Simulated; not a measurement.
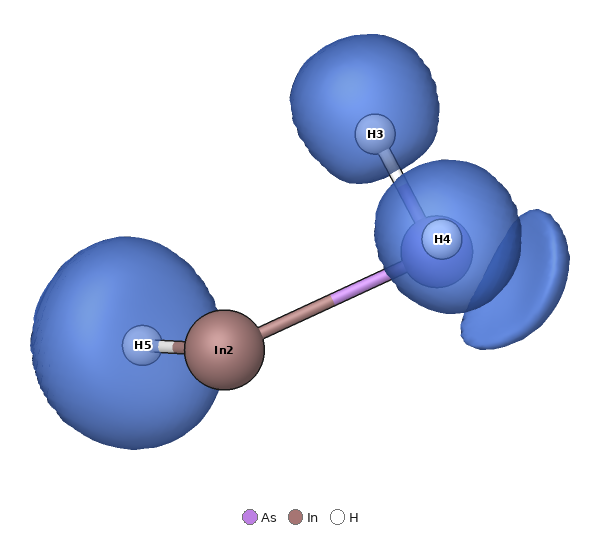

The picture shows: AsH$_{3}$In (SMILES [AsH2][InH]) (doublet). Isosurface of the electron localisation function at 0.9 (blue), seen at an oblique angle. Only the valence region is drawn (cores and ρ < 0.01 e/Å³ removed).

Core potentials replace the inner electrons of In.

Computed with UKS PBE/def2-SVPD.

Input

```
crystal:
  periodic: [false, false, false]
  atoms:
    - { symbol: As, position_ang: [-0.44523, -1.52976, 0.47199] }
    - { symbol: In, position_ang: [1.38361, 0.75712, 0.53835] }
    - { symbol: H, position_ang: [-1.4596, -0.42598, 0.67478] }
    - { symbol: H, position_ang: [-0.4299, -1.20378, -1.00483] }
    - { symbol: H, position_ang: [3.0486, 0.65302, 1.80171] }
magnetization:
  spin_polarized: true
  initial_magnetization: 1
basis:
  gaussian: { orbitals: def2-SVPD }
hamiltonian:
  xc: pbe
relax:
  f_tol: 0.015
  max_steps: 40
output:
  orbitals: {}
```

Run with:

```sh
dft run input.yaml --threads 2 --pin off --max-ram 3072MiB --backend cpu --events-out ev --progress --plain --runs-dir out
```

The fields are those of the run's last geometry, not of the input's.

Identify the bonds, lone pairs and shells in this picture.

Answer. The ELF exceeds this value in three regions around hydrogen nuclei and one lobe on As, pointing away from the bonds (non-bonding electrons).

Values along some short contacts:
In–As (2.71 Å): the ELF peaks at about 0.70 in the valence shell of As, 1.2 Å from its nucleus, and drops to about 0.20 between the two atoms. As–H (1.54 Å): the ELF climbs to about 1 towards the hydrogen, as it does in any bond to H.

Time and hardware: the PBE/def2-SVPD relaxation behind this (5 atoms in its input) took 24 s on 2 threads of Intel Xeon Platinum 8488C (Sapphire Rapids), with a peak memory of 0.18 GiB. The host was shared, so the time is rough. The program was a development build.
